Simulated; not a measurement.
Molecular dynamics, with input and output: WH₂OF₄ (part 1 of 3)

The run: molecular dynamics of WH₂OF₄. Method and program: RHF/def2-SVP.

It belongs to a series of runs on one base structure; here: dynamics from the highest image of the converged band. Figures and captions count atoms from 1; the log counts them from 0 in places.

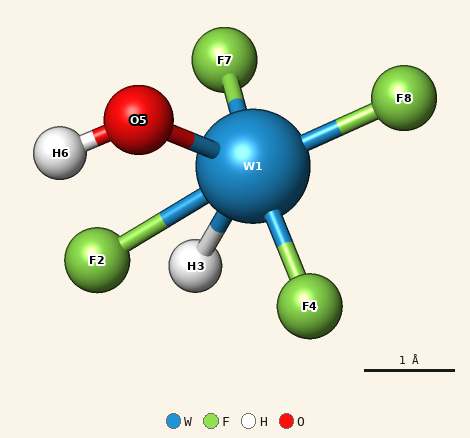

Figure 1. The input geometry (ball-and-stick view, seen at a tilt; atoms are numbered from 1 in the order of the input). Sticks mark near contacts.

**The input**
```yaml
crystal:
  periodic: [false, false, false]
  atoms:
    - { symbol: W, position_ang: [-0.039821, -0.009046, -0.252899] }
    - { symbol: F, position_ang: [0.196702, -0.036838, 1.840047] }
    - { symbol: H, position_ang: [1.11777, -0.023722, 1.019606] }
    - { symbol: F, position_ang: [0.352191, 1.790313, -0.223452] }
    - { symbol: O, position_ang: [-1.768076, -0.021747, 0.399753] }
    - { symbol: H, position_ang: [-1.885237, -0.034865, 1.34807] }
    - { symbol: F, position_ang: [0.360161, -1.80679, -0.272189] }
    - { symbol: F, position_ang: [0.108808, 0.016395, -2.105737] }
basis:
  gaussian: { orbitals: def2-SVP }
hamiltonian:
  xc: hf
md:
  timestep: 0.5
  n_steps: 200
  ensemble: nve
  temperature: 300.0
  initial_velocities: maxwell_boltzmann
  seed: 8625
```

Launched with:
```bash
dft run input.yaml --threads 2 --pin off --max-ram 3072MiB --backend cpu --events-out ev --progress --plain --runs-dir out
```

**Log**
```
Engine: dft, x86_64-unknown-linux-gnu
Functional definition: HF
  exchange = exact_x
  correlation = 0
1157 factors; integrals over basis functions are off by at most 4.1e-4 eV
mean field evaluation 1: about -14679.1881 eV, gradient 7.2e1 eV
mean field evaluation 2: about -14679.4044 eV, gradient 7.2e1 eV
mean field evaluation 4: about -14689.9853 eV, gradient 4.7e0 eV
mean field evaluation 8: about -14690.2108 eV, gradient 1.2e0 eV
mean field evaluation 16: about -14670.4457 eV, gradient 7.0e1 eV
mean field evaluation 32: about -14690.2243 eV, gradient 2.0e-1 eV
mean field -14690.22467645 eV, -539.8557994675 hartree, gradient 3.2e-5 eV, S^2 0.000000; 0 other end points of the search recorded, 0 dependent functions left out
the calculation of the forces begins
reference -14690.22467645 eV, -539.8557994675 hartree; 30, 30 occupied and 82, 82 virtual orbitals, 1157 factors
md step     0: t =     0.00 fs  T =   300.0 K  F+E_penalty+E_count = -14690.22467645 eV  E_kin = 0.232668 eV  conserved = -14689.99200845 eV  (65 SCF iters)
these checks for a lower state are left out or cut short: starts, cluster_reference, orbital_swaps, neighbouring_geometries, increment
1157 factors; integrals over basis functions are off by at most 4.1e-4 eV
mean field -14690.22112240 eV, -539.8556688589 hartree, gradient 2.0e-5 eV, S^2 0.000000; 0 other end points of the search recorded, 0 dependent functions left out
the calculation of the forces begins
reference -14690.22112240 eV, -539.8556688589 hartree; 30, 30 occupied and 82, 82 virtual orbitals, 1157 factors
md step     1: t =     0.50 fs  T =   295.5 K  F+E_penalty+E_count = -14690.22112240 eV  E_kin = 0.229189 eV  conserved = -14689.99193308 eV  (52 SCF iters)
[... from here on the SCF iterations and repeated set-up lines of each step are left out, up to the last step ...]
md step     2: t =     1.00 fs  T =   283.3 K  F+E_penalty+E_count = -14690.21146380 eV  E_kin = 0.219683 eV  conserved = -14689.99178110 eV  (52 SCF iters)
md step     3: t =     1.50 fs  T =   266.1 K  F+E_penalty+E_count = -14690.19800775 eV  E_kin = 0.206398 eV  conserved = -14689.99160948 eV  (53 SCF iters)
md step     4: t =     2.00 fs  T =   247.5 K  F+E_penalty+E_count = -14690.18340186 eV  E_kin = 0.191931 eV  conserved = -14689.99147064 eV  (51 SCF iters)
md step     5: t =     2.50 fs  T =   230.0 K  F+E_penalty+E_count = -14690.16980641 eV  E_kin = 0.178411 eV  conserved = -14689.99139560 eV  (53 SCF iters)
md step     6: t =     3.00 fs  T =   215.3 K  F+E_penalty+E_count = -14690.15839914 eV  E_kin = 0.167012 eV  conserved = -14689.99138679 eV  (50 SCF iters)
md step     7: t =     3.50 fs  T =   203.6 K  F+E_penalty+E_count = -14690.14933507 eV  E_kin = 0.157916 eV  conserved = -14689.99141918 eV  (51 SCF iters)
md step     8: t =     4.00 fs  T =   194.3 K  F+E_penalty+E_count = -14690.14214102 eV  E_kin = 0.150691 eV  conserved = -14689.99145048 eV  (53 SCF iters)
md step     9: t =     4.50 fs  T =   186.9 K  F+E_penalty+E_count = -14690.13637400 eV  E_kin = 0.144933 eV  conserved = -14689.99144133 eV  (53 SCF iters)
md step    10: t =     5.00 fs  T =   181.6 K  F+E_penalty+E_count = -14690.13221687 eV  E_kin = 0.140836 eV  conserved = -14689.99138121 eV  (51 SCF iters)
md step    11: t =     5.50 fs  T =   179.6 K  F+E_penalty+E_count = -14690.13061864 eV  E_kin = 0.139315 eV  conserved = -14689.99130316 eV  (53 SCF iters)
md step    12: t =     6.00 fs  T =   182.5 K  F+E_penalty+E_count = -14690.13277359 eV  E_kin = 0.141505 eV  conserved = -14689.99126879 eV  (53 SCF iters)
md step    13: t =     6.50 fs  T =   190.7 K  F+E_penalty+E_count = -14690.13919196 eV  E_kin = 0.147869 eV  conserved = -14689.99132278 eV  (53 SCF iters)
md step    14: t =     7.00 fs  T =   203.2 K  F+E_penalty+E_count = -14690.14904107 eV  E_kin = 0.157588 eV  conserved = -14689.99145262 eV  (52 SCF iters)
md step    15: t =     7.50 fs  T =   217.6 K  F+E_penalty+E_count = -14690.16035255 eV  E_kin = 0.168763 eV  conserved = -14689.99158987 eV  (53 SCF iters)
md step    16: t =     8.00 fs  T =   231.3 K  F+E_penalty+E_count = -14690.17106683 eV  E_kin = 0.179412 eV  conserved = -14689.99165468 eV  (53 SCF iters)
md step    17: t =     8.50 fs  T =   243.3 K  F+E_penalty+E_count = -14690.18026129 eV  E_kin = 0.188657 eV  conserved = -14689.99160425 eV  (54 SCF iters)
md step    18: t =     9.00 fs  T =   254.5 K  F+E_penalty+E_count = -14690.18883644 eV  E_kin = 0.197385 eV  conserved = -14689.99145174 eV  (58 SCF iters)
md step    19: t =     9.50 fs  T =   268.3 K  F+E_penalty+E_count = -14690.19934967 eV  E_kin = 0.208089 eV  conserved = -14689.99126055 eV  (55 SCF iters)
md step    20: t =    10.00 fs  T =   288.8 K  F+E_penalty+E_count = -14690.21509868 eV  E_kin = 0.223975 eV  conserved = -14689.99112380 eV  (56 SCF iters)
md step    21: t =    10.50 fs  T =   319.2 K  F+E_penalty+E_count = -14690.23874045 eV  E_kin = 0.247587 eV  conserved = -14689.99115319 eV  (57 SCF iters)
md step    22: t =    11.00 fs  T =   360.0 K  F+E_penalty+E_count = -14690.27069797 eV  E_kin = 0.279240 eV  conserved = -14689.99145791 eV  (57 SCF iters)
md step    23: t =    11.50 fs  T =   407.0 K  F+E_penalty+E_count = -14690.30773137 eV  E_kin = 0.315648 eV  conserved = -14689.99208381 eV  (57 SCF iters)
md step    24: t =    12.00 fs  T =   451.0 K  F+E_penalty+E_count = -14690.34261930 eV  E_kin = 0.349747 eV  conserved = -14689.99287210 eV  (93 SCF iters)
md step    25: t =    12.50 fs  T =   481.8 K  F+E_penalty+E_count = -14690.36691915 eV  E_kin = 0.373630 eV  conserved = -14689.99328943 eV  (58 SCF iters)
md step    26: t =    13.00 fs  T =   497.9 K  F+E_penalty+E_count = -14690.37873397 eV  E_kin = 0.386160 eV  conserved = -14689.99257431 eV  (71 SCF iters)
md step    27: t =    13.50 fs  T =   518.0 K  F+E_penalty+E_count = -14690.39239219 eV  E_kin = 0.401714 eV  conserved = -14689.99067865 eV  (59 SCF iters)
md step    28: t =    14.00 fs  T =   577.0 K  F+E_penalty+E_count = -14690.43675395 eV  E_kin = 0.447497 eV  conserved = -14689.98925649 eV  (60 SCF iters)
md step    29: t =    14.50 fs  T =   697.3 K  F+E_penalty+E_count = -14690.53112171 eV  E_kin = 0.540805 eV  conserved = -14689.99031687 eV  (59 SCF iters)
md step    30: t =    15.00 fs  T =   858.3 K  F+E_penalty+E_count = -14690.65899863 eV  E_kin = 0.665641 eV  conserved = -14689.99335734 eV  (58 SCF iters)
md step    31: t =    15.50 fs  T =  1006.0 K  F+E_penalty+E_count = -14690.77604603 eV  E_kin = 0.780188 eV  conserved = -14689.99585803 eV  (58 SCF iters)
md step    32: t =    16.00 fs  T =  1094.4 K  F+E_penalty+E_count = -14690.84514646 eV  E_kin = 0.848809 eV  conserved = -14689.99633790 eV  (70 SCF iters)
md step    33: t =    16.50 fs  T =  1113.1 K  F+E_penalty+E_count = -14690.85847074 eV  E_kin = 0.863297 eV  conserved = -14689.99517368 eV  (70 SCF iters)
md step    34: t =    17.00 fs  T =  1083.2 K  F+E_penalty+E_count = -14690.83347639 eV  E_kin = 0.840096 eV  conserved = -14689.99338055 eV  (68 SCF iters)
md step    35: t =    17.50 fs  T =  1040.0 K  F+E_penalty+E_count = -14690.79827112 eV  E_kin = 0.806559 eV  conserved = -14689.99171211 eV  (68 SCF iters)
md step    36: t =    18.00 fs  T =  1017.6 K  F+E_penalty+E_count = -14690.77976163 eV  E_kin = 0.789220 eV  conserved = -14689.99054187 eV  (74 SCF iters)
md step    37: t =    18.50 fs  T =  1040.8 K  F+E_penalty+E_count = -14690.79726005 eV  E_kin = 0.807228 eV  conserved = -14689.99003192 eV  (73 SCF iters)
md step    38: t =    19.00 fs  T =  1120.7 K  F+E_penalty+E_count = -14690.85947547 eV  E_kin = 0.869202 eV  conserved = -14689.99027352 eV  (72 SCF iters)
md step    39: t =    19.50 fs  T =  1252.7 K  F+E_penalty+E_count = -14690.96285560 eV  E_kin = 0.971529 eV  conserved = -14689.99132698 eV  (72 SCF iters)
md step    40: t =    20.00 fs  T =  1415.2 K  F+E_penalty+E_count = -14691.09069469 eV  E_kin = 1.097553 eV  conserved = -14689.99314191 eV  (72 SCF iters)
md step    41: t =    20.50 fs  T =  1571.7 K  F+E_penalty+E_count = -14691.21428706 eV  E_kin = 1.218971 eV  conserved = -14689.99531622 eV  (73 SCF iters)
md step    42: t =    21.00 fs  T =  1680.0 K  F+E_penalty+E_count = -14691.29972245 eV  E_kin = 1.302969 eV  conserved = -14689.99675311 eV  (78 SCF iters)
md step    43: t =    21.50 fs  T =  1713.4 K  F+E_penalty+E_count = -14691.32468261 eV  E_kin = 1.328855 eV  conserved = -14689.99582735 eV  (73 SCF iters)
md step    44: t =    22.00 fs  T =  1687.6 K  F+E_penalty+E_count = -14691.30102482 eV  E_kin = 1.308830 eV  conserved = -14689.99219466 eV  (73 SCF iters)
md step    45: t =    22.50 fs  T =  1660.9 K  F+E_penalty+E_count = -14691.27714233 eV  E_kin = 1.288149 eV  conserved = -14689.98899378 eV  (73 SCF iters)
md step    46: t =    23.00 fs  T =  1682.3 K  F+E_penalty+E_count = -14691.29473418 eV  E_kin = 1.304725 eV  conserved = -14689.99000907 eV  (73 SCF iters)
md step    47: t =    23.50 fs  T =  1736.1 K  F+E_penalty+E_count = -14691.34038846 eV  E_kin = 1.346473 eV  conserved = -14689.99391541 eV  (73 SCF iters)
md step    48: t =    24.00 fs  T =  1761.3 K  F+E_penalty+E_count = -14691.36244261 eV  E_kin = 1.366000 eV  conserved = -14689.99644256 eV  (72 SCF iters)
md step    49: t =    24.50 fs  T =  1716.2 K  F+E_penalty+E_count = -14691.32710778 eV  E_kin = 1.331008 eV  conserved = -14689.99609936 eV  (76 SCF iters)
md step    50: t =    25.00 fs  T =  1607.7 K  F+E_penalty+E_count = -14691.24098798 eV  E_kin = 1.246848 eV  conserved = -14689.99413985 eV  (73 SCF iters)
md step    51: t =    25.50 fs  T =  1473.9 K  F+E_penalty+E_count = -14691.13516026 eV  E_kin = 1.143125 eV  conserved = -14689.99203529 eV  (142 SCF iters)
md step    52: t =    26.00 fs  T =  1357.8 K  F+E_penalty+E_count = -14691.04357594 eV  E_kin = 1.053060 eV  conserved = -14689.99051606 eV  (75 SCF iters)
md step    53: t =    26.50 fs  T =  1291.2 K  F+E_penalty+E_count = -14690.99119795 eV  E_kin = 1.001415 eV  conserved = -14689.98978277 eV  (78 SCF iters)
md step    54: t =    27.00 fs  T =  1289.8 K  F+E_penalty+E_count = -14690.99015767 eV  E_kin = 1.000303 eV  conserved = -14689.98985515 eV  (74 SCF iters)
md step    55: t =    27.50 fs  T =  1351.7 K  F+E_penalty+E_count = -14691.03908082 eV  E_kin = 1.048337 eV  conserved = -14689.99074338 eV  (74 SCF iters)
md step    56: t =    28.00 fs  T =  1457.7 K  F+E_penalty+E_count = -14691.12298573 eV  E_kin = 1.130546 eV  conserved = -14689.99244008 eV  (74 SCF iters)
md step    57: t =    28.50 fs  T =  1572.0 K  F+E_penalty+E_count = -14691.21392942 eV  E_kin = 1.219219 eV  conserved = -14689.99471053 eV  (71 SCF iters)
md step    58: t =    29.00 fs  T =  1649.1 K  F+E_penalty+E_count = -14691.27565944 eV  E_kin = 1.279000 eV  conserved = -14689.99665948 eV  (69 SCF iters)
md step    59: t =    29.50 fs  T =  1652.8 K  F+E_penalty+E_count = -14691.27831495 eV  E_kin = 1.281829 eV  conserved = -14689.99648607 eV  (73 SCF iters)
md step    60: t =    30.00 fs  T =  1588.3 K  F+E_penalty+E_count = -14691.22471324 eV  E_kin = 1.231850 eV  conserved = -14689.99286321 eV  (72 SCF iters)
md step    61: t =    30.50 fs  T =  1518.7 K  F+E_penalty+E_count = -14691.16607399 eV  E_kin = 1.177848 eV  conserved = -14689.98822629 eV  (71 SCF iters)
md step    62: t =    31.00 fs  T =  1518.1 K  F+E_penalty+E_count = -14691.16531017 eV  E_kin = 1.177388 eV  conserved = -14689.98792243 eV  (73 SCF iters)
md step    63: t =    31.50 fs  T =  1591.2 K  F+E_penalty+E_count = -14691.22644945 eV  E_kin = 1.234069 eV  conserved = -14689.99238052 eV  (73 SCF iters)
md step    64: t =    32.00 fs  T =  1667.0 K  F+E_penalty+E_count = -14691.28918508 eV  E_kin = 1.292832 eV  conserved = -14689.99635270 eV  (71 SCF iters)
md step    65: t =    32.50 fs  T =  1677.2 K  F+E_penalty+E_count = -14691.29764978 eV  E_kin = 1.300801 eV  conserved = -14689.99684859 eV  (72 SCF iters)
md step    66: t =    33.00 fs  T =  1610.8 K  F+E_penalty+E_count = -14691.24425290 eV  E_kin = 1.249285 eV  conserved = -14689.99496793 eV  (75 SCF iters)
md step    67: t =    33.50 fs  T =  1502.1 K  F+E_penalty+E_count = -14691.15756126 eV  E_kin = 1.164941 eV  conserved = -14689.99261998 eV  (74 SCF iters)
md step    68: t =    34.00 fs  T =  1397.7 K  F+E_penalty+E_count = -14691.07480915 eV  E_kin = 1.083981 eV  conserved = -14689.99082836 eV  (75 SCF iters)
md step    69: t =    34.50 fs  T =  1335.1 K  F+E_penalty+E_count = -14691.02532876 eV  E_kin = 1.035451 eV  conserved = -14689.98987792 eV  (76 SCF iters)
md step    70: t =    35.00 fs  T =  1334.9 K  F+E_penalty+E_count = -14691.02505580 eV  E_kin = 1.035278 eV  conserved = -14689.98977811 eV  (77 SCF iters)
md step    71: t =    35.50 fs  T =  1399.3 K  F+E_penalty+E_count = -14691.07578484 eV  E_kin = 1.085269 eV  conserved = -14689.99051552 eV  (75 SCF iters)
md step    72: t =    36.00 fs  T =  1512.7 K  F+E_penalty+E_count = -14691.16531029 eV  E_kin = 1.173221 eV  conserved = -14689.99208931 eV  (75 SCF iters)
md step    73: t =    36.50 fs  T =  1642.1 K  F+E_penalty+E_count = -14691.26787794 eV  E_kin = 1.273534 eV  conserved = -14689.99434357 eV  (77 SCF iters)
md step    74: t =    37.00 fs  T =  1742.0 K  F+E_penalty+E_count = -14691.34755724 eV  E_kin = 1.350996 eV  conserved = -14689.99656090 eV  (75 SCF iters)
md step    75: t =    37.50 fs  T =  1770.7 K  F+E_penalty+E_count = -14691.37035596 eV  E_kin = 1.373269 eV  conserved = -14689.99708744 eV  (75 SCF iters)
md step    76: t =    38.00 fs  T =  1720.9 K  F+E_penalty+E_count = -14691.32893158 eV  E_kin = 1.334692 eV  conserved = -14689.99423929 eV  (75 SCF iters)
md step    77: t =    38.50 fs  T =  1643.5 K  F+E_penalty+E_count = -14691.26410692 eV  E_kin = 1.274644 eV  conserved = -14689.98946262 eV  (76 SCF iters)
md step    78: t =    39.00 fs  T =  1615.8 K  F+E_penalty+E_count = -14691.24115235 eV  E_kin = 1.253147 eV  conserved = -14689.98800574 eV  (76 SCF iters)
md step    79: t =    39.50 fs  T =  1660.4 K  F+E_penalty+E_count = -14691.27948579 eV  E_kin = 1.287716 eV  conserved = -14689.99177023 eV  (73 SCF iters)
md step    80: t =    40.00 fs  T =  1717.8 K  F+E_penalty+E_count = -14691.32833194 eV  E_kin = 1.332269 eV  conserved = -14689.99606268 eV  (76 SCF iters)
md step    81: t =    40.50 fs  T =  1715.7 K  F+E_penalty+E_count = -14691.32767321 eV  E_kin = 1.330643 eV  conserved = -14689.99702972 eV  (75 SCF iters)
md step    82: t =    41.00 fs  T =  1634.4 K  F+E_penalty+E_count = -14691.26285355 eV  E_kin = 1.267611 eV  conserved = -14689.99524207 eV  (74 SCF iters)
md step    83: t =    41.50 fs  T =  1505.6 K  F+E_penalty+E_count = -14691.16042470 eV  E_kin = 1.167710 eV  conserved = -14689.99271423 eV  (73 SCF iters)
md step    84: t =    42.00 fs  T =  1378.5 K  F+E_penalty+E_count = -14691.05982743 eV  E_kin = 1.069131 eV  conserved = -14689.99069680 eV  (75 SCF iters)
md step    85: t =    42.50 fs  T =  1294.5 K  F+E_penalty+E_count = -14690.99353941 eV  E_kin = 1.003930 eV  conserved = -14689.98960969 eV  (72 SCF iters)
md step    86: t =    43.00 fs  T =  1276.3 K  F+E_penalty+E_count = -14690.97935877 eV  E_kin = 0.989827 eV  conserved = -14689.98953171 eV  (72 SCF iters)
md step    87: t =    43.50 fs  T =  1325.4 K  F+E_penalty+E_count = -14691.01846950 eV  E_kin = 1.027964 eV  conserved = -14689.99050598 eV  (74 SCF iters)
md step    88: t =    44.00 fs  T =  1421.2 K  F+E_penalty+E_count = -14691.09478209 eV  E_kin = 1.102209 eV  conserved = -14689.99257307 eV  (74 SCF iters)
md step    89: t =    44.50 fs  T =  1521.0 K  F+E_penalty+E_count = -14691.17515456 eV  E_kin = 1.179664 eV  conserved = -14689.99549099 eV  (71 SCF iters)
md step    90: t =    45.00 fs  T =  1569.0 K  F+E_penalty+E_count = -14691.21496364 eV  E_kin = 1.216891 eV  conserved = -14689.99807255 eV  (133 SCF iters)
md step    91: t =    45.50 fs  T =  1522.2 K  F+E_penalty+E_count = -14691.17833245 eV  E_kin = 1.180584 eV  conserved = -14689.99774814 eV  (71 SCF iters)
md step    92: t =    46.00 fs  T =  1396.6 K  F+E_penalty+E_count = -14691.07583001 eV  E_kin = 1.083114 eV  conserved = -14689.99271621 eV  (72 SCF iters)
md step    93: t =    46.50 fs  T =  1285.7 K  F+E_penalty+E_count = -14690.98413320 eV  E_kin = 0.997128 eV  conserved = -14689.98700527 eV  (73 SCF iters)
md step    94: t =    47.00 fs  T =  1284.4 K  F+E_penalty+E_count = -14690.98403288 eV  E_kin = 0.996094 eV  conserved = -14689.98793936 eV  (74 SCF iters)
md step    95: t =    47.50 fs  T =  1377.7 K  F+E_penalty+E_count = -14691.06262580 eV  E_kin = 1.068510 eV  conserved = -14689.99411623 eV  (73 SCF iters)
md step    96: t =    48.00 fs  T =  1461.3 K  F+E_penalty+E_count = -14691.13123458 eV  E_kin = 1.133313 eV  conserved = -14689.99792200 eV  (73 SCF iters)
md step    97: t =    48.50 fs  T =  1459.4 K  F+E_penalty+E_count = -14691.12895991 eV  E_kin = 1.131884 eV  conserved = -14689.99707574 eV  (73 SCF iters)
md step    98: t =    49.00 fs  T =  1377.2 K  F+E_penalty+E_count = -14691.06219038 eV  E_kin = 1.068120 eV  conserved = -14689.99407078 eV  (76 SCF iters)
md step    99: t =    49.50 fs  T =  1266.6 K  F+E_penalty+E_count = -14690.97357428 eV  E_kin = 0.982319 eV  conserved = -14689.99125573 eV  (73 SCF iters)
md step   100: t =    50.00 fs  T =  1182.0 K  F+E_penalty+E_count = -14690.90626050 eV  E_kin = 0.916705 eV  conserved = -14689.98955584 eV  (75 SCF iters)
md step   101: t =    50.50 fs  T =  1158.2 K  F+E_penalty+E_count = -14690.88734703 eV  E_kin = 0.898220 eV  conserved = -14689.98912750 eV  (72 SCF iters)
md step   102: t =    51.00 fs  T =  1204.1 K  F+E_penalty+E_count = -14690.92379597 eV  E_kin = 0.933838 eV  conserved = -14689.98995748 eV  (73 SCF iters)
md step   103: t =    51.50 fs  T =  1302.5 K  F+E_penalty+E_count = -14691.00218503 eV  E_kin = 1.010151 eV  conserved = -14689.99203393 eV  (72 SCF iters)
md step   104: t =    52.00 fs  T =  1411.3 K  F+E_penalty+E_count = -14691.08967640 eV  E_kin = 1.094577 eV  conserved = -14689.99509924 eV  (75 SCF iters)
md step   105: t =    52.50 fs  T =  1472.6 K  F+E_penalty+E_count = -14691.14006570 eV  E_kin = 1.142099 eV  conserved = -14689.99796691 eV  (72 SCF iters)
md step   106: t =    53.00 fs  T =  1439.7 K  F+E_penalty+E_count = -14691.11453089 eV  E_kin = 1.116543 eV  conserved = -14689.99798808 eV  (70 SCF iters)
md step   107: t =    53.50 fs  T =  1325.5 K  F+E_penalty+E_count = -14691.02108040 eV  E_kin = 1.027992 eV  conserved = -14689.99308869 eV  (62 SCF iters)
```

Cost: the run behind this (8 atoms in its input) needed 3.8 min on 2 threads of Intel Xeon 6975P-C (Granite Rapids), with a peak memory of 0.28 GiB. The host was shared with other jobs. The program was a development build.
